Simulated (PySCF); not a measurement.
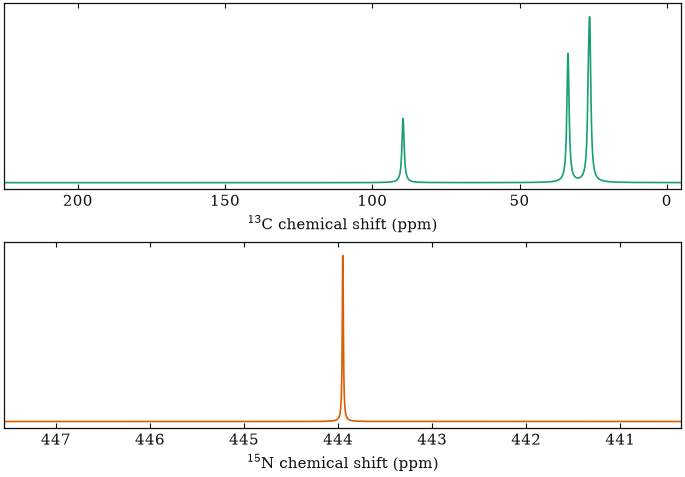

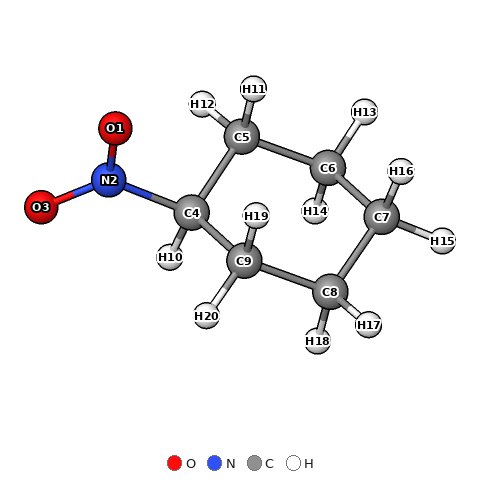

Spectrum and numbered structure of C₆H₁₁NO₂, SMILES O=[N+]([O-])C1CCCCC1. GIAO shifts, ωB97X-D/pcSseg-1 (IEF-PCM chloroform) in PySCF 2.14.0, at a PBE0-D3(BJ)/def2-SVP geometry (no frequency check), against TMS for ¹³C and NH₃ for ¹⁵N computed at the same level (¹⁵N: a single molecule, while the usual scales start at liquid NH₃ or nitromethane; multiply bonded nitrogen can come out tens of ppm too deshielded). fully decoupled, line heights follow the number of nuclei, widths are arbitrary (no quadrupolar broadening); values of one conformer, averaged over nuclei that symmetry, rotation about single bonds or inversion at nitrogen exchange, these motions taken as fast; other conformers aren't averaged in.

Question: Assign the ¹³C signals to the numbered atoms.

Answer:
```
δ (ppm)  nuclei   atoms
   89.5       1      C4
   33.5       2  C5, C9
   26.5       1      C7
   26.1       2  C6, C8
```

The order of signals that lie close, as those under 2 ppm apart, is within the error of the method.

Question: Where does the ¹⁵N line lie?

Answer: At 443.9 ppm (N2).

Cost: the wB97X-D/pcSseg-1 NMR shielding run behind this (20 atoms in its input) took 44 s of wall time on one thread of Arm Neoverse V1, with a peak memory of 1.2 GiB. The host was shared, so the time is rough.
